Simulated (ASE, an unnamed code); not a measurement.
# Σ9 (114)[1-10] symmetric tilt boundary in a ScS-YS solid solution (72 atoms): cheaper and dearer calculations compared, part 2 of 3

Aim: see how far forces, energy and pressure of Σ9 (114)[1-10] symmetric tilt boundary in a ScS-YS solid solution (72 atoms) move when the settings change, and what each change costs. A setting counts as converged where the r.m.s. difference of forces stays under 1 % of the r.m.s. force.

unnamed code; Kohn-Sham DFT, PBE, PAW (set soft_2), plane waves.

The cell: 26 Sc, 36 S and 10 Y. The cell is under 6 Å thick along one periodic direction. The host structure and its lattice constant were typed by rule, without a check against the phase diagram.

So far. Step 3 (Cutoff 350 eV): Forces differ from the reference by 0.18 meV/Å r.m.s., 0.036 % of their size, well within a tolerance of 1 %; the energy by +1.0 meV/atom. Step 4 (Support functions medium): Forces differ from the reference by 0.54 meV/Å r.m.s., 0.11 % of their size, well within a tolerance of 1 %; the energy by -0.41 meV/atom. It took 1.9 min and 29 cycles; the reference's time can't be set against it, since the two runs asked for unlike analyses.

### 5. Dispersion D4

Semilocal functionals miss long-range dispersion, so a term for it is added. Such a term doesn't depend on the density, so the levels stay.

This step: Kohn-Sham DFT, PBE+D4, PAW (set soft_2), plane waves (unnamed code).

input.yaml

```yaml
crystal:
  lattice:
    - [3.71585, 0.0, 0.0]
    - [0.0, 15.765, 0.0]
    - [0.0, 0.0, 24.15508]
  atoms:
    [... the 72 atom lines of step 2 ...]
kpoints:
  mp_grid: { grid: [4, 1, 1] }
hamiltonian:
  xc: pbe
  dispersion: d4
scf:
  occupations: { method: gaussian, width: 0.025 }
output:
  forces: true
  stress: true
  populations: true
  dos:
    method: { smearing: { sigma: 0.15 } }
    de: 0.1
    projected:
      site_lists:
        S: [S]
        Sc: [Sc]
        "Y": ["Y"]
        lower_grain: [0, 1, 2, 3, 4, 5, 6, 7, 8, 9, 10, 11, 12, 13, 14, 15, 16, 17, 18, 19, 20, 21, 22, 23, 24, 25, 26, 27, 28, 29, 30, 31, 32, 33, 34, 35]
        upper_grain: [36, 37, 38, 39, 40, 41, 42, 43, 44, 45, 46, 47, 48, 49, 50, 51, 52, 53, 54, 55, 56, 57, 58, 59, 60, 61, 62, 63, 64, 65, 66, 67, 68, 69, 70, 71]
  eigenvalues: true
```

Command:

```sh
> dft run input.yaml --threads 4 --pin off --max-ram 8192MiB --backend cpu --events-out ev --progress --plain --runs-dir out
```

Numbers of over 12 decimals in the logs are rounded to 6 here.

Output:

```text
[...]
Crystal: 72 atoms, lattice volume = 1415.014 Å³
Basis set: ecut = 420 eV, 27621 PW (Γ), exchange–correlation on 50×216×324 points (8 copies of the dense FFT grid, shifted against one another)
Bands: 378, of which v1, the nominal top of the filled ones, is band 306 counted from 1 (305 counted from 0)
Symmetry: 1 space group operations
[...]
k-points: 3 of 4 (time reversal used)
[...]
SCF iter   1: F=—  HF=-126646.333848 eV  |F-HF|=—  |Δ(HF+E_count)|=         —  Δρ=3.69e-3  dr2=1.12e0  ethr=1.77e-3  ⟨swp⟩=7.7  Hψ=4738  notcnv=0  defer=31
[...]
SCF iter  10: F=—  HF=-126646.256587 eV  |F-HF|=—  |Δ(HF+E_count)|=   2.42e-8  Δρ=1.09e-6  dr2=1.43e-7  ethr=1.26e-10  ⟨swp⟩=2.0  Hψ=1115  notcnv=0  defer=170
SCF iter  11: F=-126646.256587 eV  HF=-126646.256587 eV  |F-HF|=1.98e-8  |Δ(HF+E_count)|=   2.52e-9  Δρ=5.08e-7  dr2=2.57e-8  ethr=1.63e-11  ⟨swp⟩=14.0  Hψ=4530  notcnv=0
SCF 1 converged in 11 iterations: F = -126646.256587 eV  dr2 = 2.57e-8
[...]
SCF converged after 11 iterations
Free energy (F): -126646.256587 eV
[...]
Internal energy: -126646.244486 eV  (E = F + TS)
E sigma→0 (E₀):  -126646.250537 eV
Entropy (-TS):   -0.012101 eV (-0.168 meV/atom)
Fermi energy:    11.160873 eV
[...]
Σ components = -126646.256587   (vs F -126646.256587, Δ=0.00e0)
--- Forces (eV/Å), atoms counted from 1 ---
  atom   1  Sc     0.12555634    -0.34908778    -0.12977431
  atom   2  S     -0.03721079     0.17308460     0.25854863
  atom   3  Sc    -0.16007520    -0.12250792     0.08584112
  atom   4  S      0.11195009    -0.08704275    -0.06407595
[...]
atom  72  S     -0.14027599     0.21298081    -0.69395633
  max |Σ_I F_I| component: 4.03e-5 eV/Å
--- Stress (GPa, compression-positive) ---
       -1.114358      -0.064794       0.037949
       -0.064794      -1.034137       0.028288
        0.037949       0.028288       0.326863
  P = ⅓ Tr σ = -0.6072 GPa (-6.072 kbar)
--- Band table (eV) ---
[...]
--- Löwdin populations: 72 sites ---
  site symbol       q [e]
     0     Sc     10.2485
     1      S      6.4780
     2     Sc     10.4480
[...]
71      S      6.4382
  spilling = 0.006435 (of n_electrons = 612.000000)
```

Run time: 31 s. Hardware: 4 threads of AMD EPYC 9R45, shared host; peak memory 4.4 GiB; 2 min of CPU time.

Forces differ from the reference by 13 meV/Å r.m.s., 2.7 % of their size; the pressure by -2.9 GPa.

### 6. Own harder PAW set (610 eV)

The potentials are swapped, which tests an error that a higher cutoff doesn't remove. Both sets freeze the same number of core electrons. Besides, the cutoff goes from 420 to 610 eV.

This step: Kohn-Sham DFT, PBE, PAW (dft set), plane waves (unnamed code).

input.yaml: that of step 5 with these lines changed.

```diff
@@ -11,3 +11,3 @@
   xc: pbe
-  dispersion: d4
+  pseudopotentials: { kind: paw, source: dft }
 scf:
```

Output:

```text
[...]
Crystal: 72 atoms, lattice volume = 1415.014 Å³
Basis set: ecut = 610 eV, 48545 PW (Γ), exchange–correlation on 72×288×450 points (8 copies of the dense FFT grid, shifted against one another)
Bands: 378, of which v1, the nominal top of the filled ones, is band 306 counted from 1 (305 counted from 0)
Symmetry: 1 space group operations
[...]
k-points: 3 of 4 (time reversal used)
[...]
SCF iter   1: F=—  HF=-126652.775032 eV  |F-HF|=—  |Δ(HF+E_count)|=         —  Δρ=5.65e-2  dr2=9.73e2  ethr=3.10e-3  ⟨swp⟩=7.0  Hψ=4780  notcnv=0  defer=21
[...]
SCF iter  19: F=—  HF=-126624.772575 eV  |F-HF|=—  |Δ(HF+E_count)|=   5.63e-9  Δρ=1.13e-6  dr2=2.31e-7  ethr=8.66e-11  ⟨swp⟩=2.0  Hψ=1047  notcnv=0  defer=170
SCF iter  20: F=-126624.772575 eV  HF=-126624.772575 eV  |F-HF|=2.12e-8  |Δ(HF+E_count)|=  1.46e-10  Δρ=5.21e-7  dr2=2.81e-8  ethr=1.63e-11  ⟨swp⟩=22.3  Hψ=8247  notcnv=0
SCF 1 converged in 20 iterations: F = -126624.772575 eV  dr2 = 2.81e-8
[...]
SCF converged after 20 iterations
Free energy (F): -126624.772575 eV
[...]
Internal energy: -126624.760465 eV  (E = F + TS)
E sigma→0 (E₀):  -126624.766520 eV
Entropy (-TS):   -0.012110 eV (-0.168 meV/atom)
Fermi energy:    11.166428 eV
[...]
Σ components = -126624.772575   (vs F -126624.772575, Δ=0.00e0)
--- Forces (eV/Å), atoms counted from 1 ---
  atom   1  Sc     0.12724244    -0.35085324    -0.11931235
  atom   2  S     -0.03731209     0.18534744     0.21615215
  atom   3  Sc    -0.16193847    -0.10979009     0.06861597
  atom   4  S      0.11245663    -0.09603445    -0.10315112
[...]
atom  72  S     -0.13983149     0.22532546    -0.71810872
  max |Σ_I F_I| component: 3.09e-5 eV/Å
--- Stress (GPa, compression-positive) ---
        1.833390      -0.064214       0.037876
       -0.064214       1.916785       0.029427
        0.037876       0.029427       3.243641
  P = ⅓ Tr σ = 2.3313 GPa (23.313 kbar)
--- Band table (eV) ---
[...]
--- Löwdin populations: 72 sites ---
  site symbol       q [e]
     0     Sc     10.1657
     1      S      6.4578
     2     Sc     10.4352
[...]
71      S      6.0710
  spilling = 0.005595 (of n_electrons = 612.000000)
```

Run time: 76 s. Hardware: 4 threads; peak memory 6 GiB; 4.8 min of CPU time.

Keys that differ from the reference: hamiltonian.pseudopotentials.kind = "paw" and hamiltonian.pseudopotentials.source = "dft".

Forces differ from the reference by 0.59 meV/Å r.m.s., 0.12 % of their size. It took 76 s and 20 cycles; the reference's time can't be set against it, since the two runs asked for unlike analyses.

### 7. Support functions low

The level low is asked for. Here it resolves to the same grid and radius as in the run with support functions medium, so the basis is not new.

This step: Kohn-Sham DFT, PBE, PAW (set soft_2), localised support functions (low) (unnamed code).

input.yaml, the sections that differ from step 6:

```yaml
hamiltonian:
  xc: pbe
scf:
  occupations: { method: gaussian, width: 0.025 }
  eigensolver: { kind: { support_functions: { accuracy: low } } }
  mixing: { beta: 0.2 }
  max_iter: 150
output:
  forces: true
  stress: true
# crystal, kpoints: as in step 6
```

Output:

```text
[...]
Crystal: 72 atoms, lattice volume = 1415.014 Å³
Basis set: ecut = 420 eV, 27621 PW (Γ), exchange–correlation on 50×216×324 points (8 copies of the dense FFT grid, shifted against one another)
Bands: 368, of which v1, the nominal top of the filled ones, is band 306 counted from 1 (305 counted from 0)
Symmetry: 1 space group operations
k-points: 3 of 4 (time reversal used)
[...]
Eigensolver: Support functions (low, 18×72×108 points, laid for a spacing of at most 0.246777 Å, radius 4.022510 Å, 3 species' potentials softened for the grid, 3 wholly corrected for its errors in the mean over positions, 3 with the egg-box correction, energy correction by stochastic trace)
[...]
SCF iter   1: F=—  HF=-126628.780807 eV  |F-HF|=—  |Δ(HF+E_count)|=         —  Δρ=6.08e-2  dr2=9.18e2  ethr=1.00e-1
[...]
SCF iter  26: F=—  HF=-126620.374685 eV  |F-HF|=—  |Δ(HF+E_count)|=   2.39e-3  Δρ=3.13e-5  dr2=1.95e-5  ethr=8.33e-9  κ⁻¹=8.9e-6(r=7)
SCF iter  27: F=-126620.376645 eV  HF=-126620.376646 eV  |F-HF|=1.90e-6  |Δ(HF+E_count)|=   1.96e-3  Δρ=2.24e-5  dr2=8.61e-6  ethr=3.18e-9
SCF 1 converged in 27 iterations: F = -126620.406906 eV  dr2 = 8.61e-6
[...]
SCF converged after 27 iterations
[...]
Free energy (F): -126620.406906 eV
[...]
Internal energy: -126620.394937 eV  (E = F + TS)
E sigma→0 (E₀):  -126620.400921 eV
Entropy (-TS):   -0.011970 eV (-0.166 meV/atom)
Fermi energy:    11.161400 eV
[...]
Σ components = -126620.406906   (vs F -126620.406906, Δ=0.00e0)
--- Forces (eV/Å), atoms counted from 1 ---
  atom   1  Sc     0.12669882    -0.35083316    -0.12114858
  atom   2  S     -0.03731110     0.18477972     0.21709408
  atom   3  Sc    -0.16123395    -0.11119641     0.06956336
  atom   4  S      0.11194100    -0.09597737    -0.10358911
[...]
atom  72  S     -0.13954510     0.22414790    -0.71696417
  max |Σ_I F_I| component: 4.11e-3 eV/Å
--- Stress (GPa, compression-positive) ---
        1.820367      -0.064373       0.037805
       -0.064373       1.904662       0.029777
        0.037805       0.029777       3.229532
  P = ⅓ Tr σ = 2.3182 GPa (23.182 kbar)
--- Band table (eV) ---
[...]
```

Elapsed: 99 s, on 4 threads; peak memory 2.8 GiB.

Keys that differ from the reference: support_functions.accuracy = "low", scf.max_iter = 150 and scf.mixing.beta = 0.2.

Forces differ from the reference by 0.57 meV/Å r.m.s., 0.12 % of their size, well within a tolerance of 1 %; the energy by -0.41 meV/atom. It took 99 s and 27 cycles; the reference's time can't be set against it, since the two runs asked for unlike analyses.

### 8. Functional LDA

LDA has no gradient correction and tends to overbind.

This step: Kohn-Sham DFT, LDA, PAW (set soft_2), plane waves (unnamed code).

input.yaml, the sections that differ from step 7:

```yaml
hamiltonian:
  xc: lda
scf:
  occupations: { method: gaussian, width: 0.025 }
output:
  forces: true
  stress: true
  populations: intrinsic
  dos:
    method: { smearing: { sigma: 0.15 } }
    de: 0.1
    projected:
      site_lists:
        S: [S]
        Sc: [Sc]
        "Y": ["Y"]
        lower_grain: [0, 1, 2, 3, 4, 5, 6, 7, 8, 9, 10, 11, 12, 13, 14, 15, 16, 17, 18, 19, 20, 21, 22, 23, 24, 25, 26, 27, 28, 29, 30, 31, 32, 33, 34, 35]
        upper_grain: [36, 37, 38, 39, 40, 41, 42, 43, 44, 45, 46, 47, 48, 49, 50, 51, 52, 53, 54, 55, 56, 57, 58, 59, 60, 61, 62, 63, 64, 65, 66, 67, 68, 69, 70, 71]
  eigenvalues: true
# crystal, kpoints: as in step 7
```

Output:

```text
[...]
Crystal: 72 atoms, lattice volume = 1415.014 Å³
Basis set: ecut = 420 eV, 27621 PW (Γ)
Bands: 378, of which v1, the nominal top of the filled ones, is band 306 counted from 1 (305 counted from 0)
Symmetry: 1 space group operations
[...]
k-points: 3 of 4 (time reversal used)
[...]
SCF iter   1: F=—  HF=-123212.260771 eV  |F-HF|=—  |Δ(HF+E_count)|=         —  Δρ=6.95e-3  dr2=1.99e0  ethr=1.77e-3  ⟨swp⟩=7.7  Hψ=4737  notcnv=0  defer=28
[...]
SCF iter  10: F=—  HF=-123212.072939 eV  |F-HF|=—  |Δ(HF+E_count)|=   6.67e-8  Δρ=1.12e-6  dr2=1.54e-7  ethr=1.25e-10  ⟨swp⟩=2.0  Hψ=1074  notcnv=0  defer=175
SCF iter  11: F=-123212.072938 eV  HF=-123212.072939 eV  |F-HF|=2.92e-8  |Δ(HF+E_count)|=   1.64e-8  Δρ=4.86e-7  dr2=3.29e-8  ethr=1.63e-11  ⟨swp⟩=13.7  Hψ=4489  notcnv=0
SCF 1 converged in 11 iterations: F = -123212.072938 eV  dr2 = 3.29e-8
[...]
SCF converged after 11 iterations
Free energy (F): -123212.072938 eV
[...]
Internal energy: -123212.060519 eV  (E = F + TS)
E sigma→0 (E₀):  -123212.066729 eV
Entropy (-TS):   -0.012419 eV (-0.172 meV/atom)
Fermi energy:    10.824356 eV
[...]
Σ components = -123212.072938   (vs F -123212.072938, Δ=0.00e0)
--- Forces (eV/Å), atoms counted from 1 ---
  atom   1  Sc     0.11447414    -0.30415975    -0.06739871
  atom   2  S     -0.03850387     0.12897577     0.32915612
  atom   3  Sc    -0.14338297    -0.20421695     0.30295084
  atom   4  S      0.10372943    -0.09071433    -0.12162101
[...]
atom  72  S     -0.13408336     0.05360261    -0.48766509
  max |Σ_I F_I| component: 6.37e-5 eV/Å
--- Stress (GPa, compression-positive) ---
       -4.594978      -0.066215       0.036477
       -0.066215      -4.480283       0.026861
        0.036477       0.026861      -2.848478
  P = ⅓ Tr σ = -3.9746 GPa (-39.746 kbar)
--- Band table (eV) ---
[...]
--- intrinsic populations: 72 sites ---
  site symbol       q [e]
     0     Sc     10.3258
     1      S      6.4933
     2     Sc     10.5574
[...]
71      S      6.4539
  spilling = -0.000000 (of n_electrons = 612.000000)
```

Run time: 32 s. Hardware: 4 threads; peak memory 5 GiB.

Forces differ from the reference by 76 meV/Å r.m.s., 15 % of their size; the pressure by -6.3 GPa.

### 9. Γ point alone

Dropping to Γ tests how far the cell itself samples the zone.

This step: Kohn-Sham DFT, PBE, PAW (set soft_2), plane waves (unnamed code).

input.yaml: that of step 8 with these lines changed.

```diff
@@ -8,5 +8,5 @@
 kpoints:
-  mp_grid: { grid: [4, 1, 1] }
+  mp_grid: { grid: [1, 1, 1] }
 hamiltonian:
-  xc: lda
+  xc: pbe
 scf:
@@ -16,3 +16,3 @@
   stress: true
-  populations: intrinsic
+  populations: true
   dos:
```

Output:

```text
[...]
Crystal: 72 atoms, lattice volume = 1415.014 Å³
Basis set: ecut = 420 eV, 27621 PW (Γ), exchange–correlation on 50×216×324 points (8 copies of the dense FFT grid, shifted against one another)
Bands: 378, of which v1, the nominal top of the filled ones, is band 306 counted from 1 (305 counted from 0)
Symmetry: 1 space group operations
[...]
k-points: 1
[...]
SCF iter   1: F=—  HF=-126587.734951 eV  |F-HF|=—  |Δ(HF+E_count)|=         —  Δρ=2.48e-2  dr2=1.72e1  ethr=1.77e-3  ⟨swp⟩=8.0  Hψ=1576  notcnv=0  defer=24
[...]
SCF iter  16: F=-126585.887691 eV  HF=-126585.887691 eV  |F-HF|=2.39e-8  |Δ(HF+E_count)|=   1.15e-9  Δρ=4.94e-7  dr2=2.72e-8  ethr=1.63e-11  ⟨swp⟩=15.0  Hψ=1377  notcnv=0
SCF 1 converged in 16 iterations: F = -126585.887691 eV  dr2 = 2.72e-8
[...]
SCF converged after 16 iterations
Free energy (F): -126585.887691 eV
[...]
Internal energy: -126585.855499 eV  (E = F + TS)
E sigma→0 (E₀):  -126585.871595 eV
Entropy (-TS):   -0.032192 eV (-0.447 meV/atom)
Fermi energy:    10.912476 eV
[...]
--- Forces (eV/Å), atoms counted from 1 ---
  atom   1  Sc     0.11721856    -0.49784968    -0.55772950
  atom   2  S     -0.05138434     0.22215168     0.87466242
  atom   3  Sc    -0.17928430    -0.26602262    -0.43411026
  atom   4  S      0.11101627     0.04155618     0.05629575
  atom   5  Sc     0.04645503     1.19869926     0.30577972
  atom   6  S     -0.15819373    -0.48523909     0.26582984
  atom   7  Sc     0.13811353     0.06827113     0.60161213
  atom   8  S      0.14284602    -0.52767738     0.16029216
  atom   9  Y     -0.57197819    -0.35205840    -0.65366621
  atom  10  S      0.30962474     0.44492020     0.54615039
  atom  11  Sc     0.16436827    -0.15283132    -0.32631439
  atom  12  S     -0.01949279     0.45443492    -0.80141896
  atom  13  Sc     0.01077560     0.07305810    -0.03420692
  atom  14  S     -0.25690551     0.17944055    -0.16082836
[...]
atom  71  Y     -0.10011817     0.89212727    -0.38435346
  atom  72  S     -0.16418032    -1.28631912    -0.08765014
  max |Σ_I F_I| component: 6.83e-4 eV/Å
--- Stress (GPa, compression-positive) ---
       19.080112      -0.071664       0.065106
       -0.071664      -6.285707       0.515641
        0.065106       0.515641       3.852182
  P = ⅓ Tr σ = 5.5489 GPa (55.489 kbar)
--- Band table (eV) ---
[...]
--- Löwdin populations: 72 sites ---
  site symbol       q [e]
     0     Sc     10.3416
     1      S      6.3735
     2     Sc     10.5560
[...]
71      S      6.3967
  spilling = 0.006326 (of n_electrons = 612.000000)
```

The job ended after 7.7 s (4 threads; peak memory 1.9 GiB).

Forces differ from the reference by 349 meV/Å r.m.s., 70 % of their size, far over a tolerance of 1 %; the energy by +479 meV/atom and the pressure by +3.2 GPa. The setting is coarser than the default on purpose.

### 10. Cost against change

Differences are against the plane-wave reference (Kohn-Sham DFT, PBE, PAW (set soft_2), plane waves), whose r.m.s. force component is 0.497 eV/Å. Energies are set beside the reference only for runs with its functional, potentials and electron count. The program adds a Pulay correction for the finite basis to its stress, so pressure follows the cutoff otherwise than in a code without one. Times are for 4 threads of AMD EPYC 9R45, shared host. The reference's time includes the DOS, ELF and grids, which some other runs skip.

```tsv
run	Δ force, r.m.s. (meV/Å)	share of r.m.s. force (%)	Δ energy (meV/atom)	Δ pressure (GPa)	cycles	time	host memory (GiB)
reference	-	-	-	-	11	36 s	4.4
cutoff 350 eV	0.181	0.0365	1.03	0.0025	11	26 s	4.3
support functions medium	0.543	0.109	-0.410	0.0015	29	1.9 min	2.8
dispersion D4	13.5	2.72	-	-2.92	11	31 s	4.4
own harder PAW set (610 eV)	0.587	0.118	-	0.0153	20	76 s	6.0
support functions low	0.573	0.115	-0.409	0.0022	27	99 s	2.8
functional LDA	75.7	15.2	-	-6.29	11	32 s	5.0
Γ point alone	349	70.1	479	3.23	16	7.7 s	1.9
```

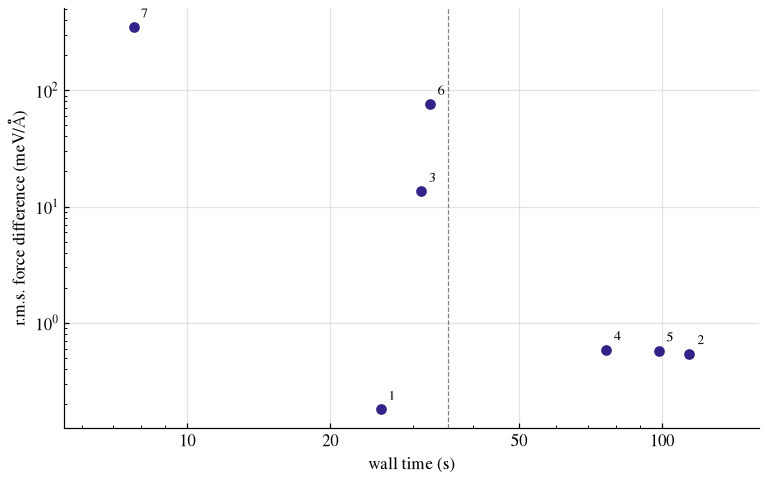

Force difference from the reference against wall time; the dashed line marks the reference's time. Points: 1 cutoff 350 eV; 2 support functions medium; 3 dispersion D4; 4 own harder PAW set (610 eV); 5 support functions low; 6 functional LDA; 7 Γ point alone.

(Continued in part 3 of 3.)

[Logs are printed without paths, hosts, clocks, repeated set-up lines and the standing remarks that a program may print on its own settings, such as how far it seeks lower states.]

[Hosts, paths, dates, database ids (printed as entryN), source tags and the programs' standing remarks are cut or masked in the printed files.]
